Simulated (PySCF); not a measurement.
**C6H13NO2Si: density, localisation and related maps**

```yaml
atoms:
  - { symbol: C, position_ang: [-3.8712, 0.6630, 0.0815] }
  - { symbol: C, position_ang: [-2.5477, 0.2171, 0.6053] }
  - { symbol: C, position_ang: [-1.5020, -0.1056, -0.1430] }
  - { symbol: Si, position_ang: [0.1705, -0.6279, 0.5161] }
  - { symbol: N, position_ang: [0.5928, -2.0870, -0.2856] }
  - { symbol: C, position_ang: [1.9268, -2.6439, -0.3222] }
  - { symbol: O, position_ang: [1.4056, 0.3549, -0.0423] }
  - { symbol: C, position_ang: [1.4518, 1.6575, 0.1724] }
  - { symbol: C, position_ang: [2.6556, 2.2982, -0.4712] }
  - { symbol: O, position_ang: [0.6211, 2.2511, 0.8070] }
  - { symbol: H, position_ang: [-4.1087, 1.6535, 0.4687] }
  - { symbol: H, position_ang: [-4.6560, -0.0167, 0.4147] }
  - { symbol: H, position_ang: [-3.8725, 0.6991, -1.0054] }
  - { symbol: H, position_ang: [-2.4750, 0.1674, 1.6836] }
  - { symbol: H, position_ang: [-1.6114, -0.0371, -1.2206] }
  - { symbol: H, position_ang: [0.2585, -0.5959, 1.9791] }
  - { symbol: H, position_ang: [-0.1110, -2.8083, -0.2978] }
  - { symbol: H, position_ang: [2.0437, -3.2671, -1.2107] }
  - { symbol: H, position_ang: [2.6379, -1.8242, -0.3719] }
  - { symbol: H, position_ang: [2.1532, -3.2504, 0.5610] }
  - { symbol: H, position_ang: [3.5520, 1.7487, -0.1948] }
  - { symbol: H, position_ang: [2.7371, 3.3356, -0.1618] }
  - { symbol: H, position_ang: [2.5442, 2.2449, -1.5522] }
```

Geometry: GFN2-xTB.

These are results of PBE0/pcSseg-1, SCF density, gas phase, non-relativistic (PySCF 2.14.0), not measurements.

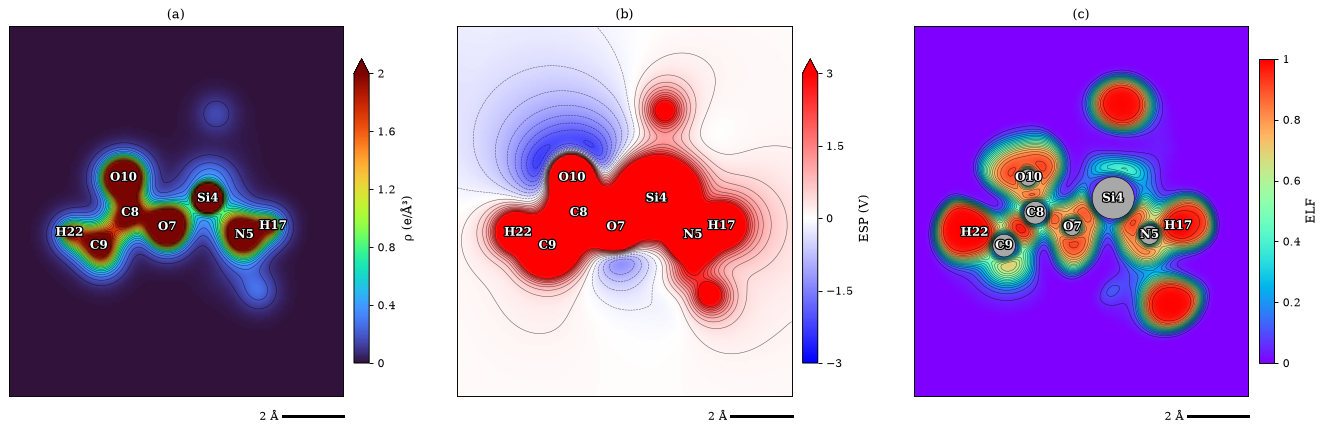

Figure 1. (a) electron density; (b) molecular electrostatic potential; (c) electron localisation function on the plane of atoms C8, C9 and H22. Grey discs cover the atomic cores in the ELF map.

Q: Read the bonding off the picture.

A: Atoms in the plane: Si, N, O, C and H.
C–O (1.20 Å): ρ is about 3.4 e/Å³ halfway; the ELF peaks at about 0.85 between the atoms: a multiple bond.
Si–O (1.67 Å): ρ is about 1.1 e/Å³ halfway; the ELF peaks at about 0.90 between the atoms, as expected for a shared but strongly polarised pair.
Si–N (1.72 Å): ρ at the midpoint is about 1.1 e/Å³; the ELF peaks at about 0.90 between the atoms; a shared but strongly polarised pair.
N–H (1.01 Å): ρ at the midpoint is about 2.8 e/Å³; the ELF climbs to about 1 towards the hydrogen, as it does in any bond to H: an ordinary covalent bond to hydrogen.
The ELF also peaks beside O7 and O10, away from the bonds: lone-pair regions.
In this plane, outside the dense part of the molecule, the potential is most negative (−2.3 V) near O10.

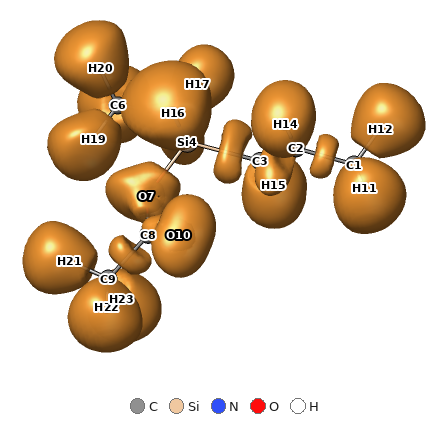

Figure 2. Isosurface of the ELF at 0.75 (orange), seen at a tilt. Only the valence region is drawn (cores and ρ < 0.01 e/Å³ removed).

Q: Where are the electrons localised?

A: At this value the surface marks out three regions between bonded C–C atoms (shared pairs), one region between bonded C–Si atoms (shared pairs), twelve regions around hydrogen nuclei, two regions on O in which the atom's valence shell and bonds are merged and one joined region spread over several atoms (H, N), in which their bonds and any lone pairs are merged.


 C–C (1.33 Å): the ELF peaks at about 0.90 between the atoms; a short, multiple covalent bond.

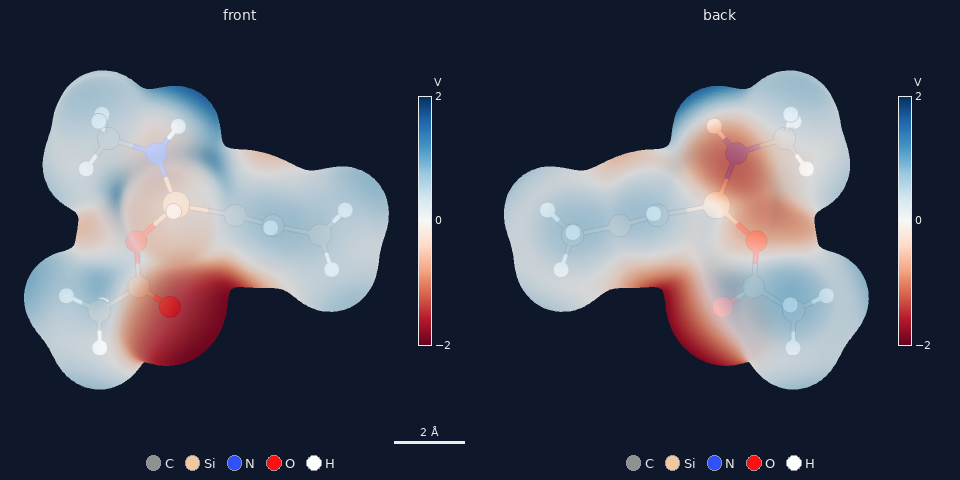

Figure 3. The electrostatic potential painted on the density surface at 0.002 e/bohr³, seen from the front and from behind; the colour scale runs from red (negative) to blue (positive).

Q: Describe the electrostatic potential map.

A: The most negative region (about −1.9 V, or −44 kcal/mol for a unit charge) lies over O10, the most positive (about +1.5 V, or +35 kcal/mol for a unit charge) over H17. O10 is a likely acceptor of a hydrogen bond.

Cost: the PBE0/pcSseg-1 NMR shielding run behind this (23 atoms in its input) took 57 s (wall time) on one thread of Arm Neoverse V2, with a peak memory of 1.1 GiB. The host was shared with other jobs, which can slow a run.
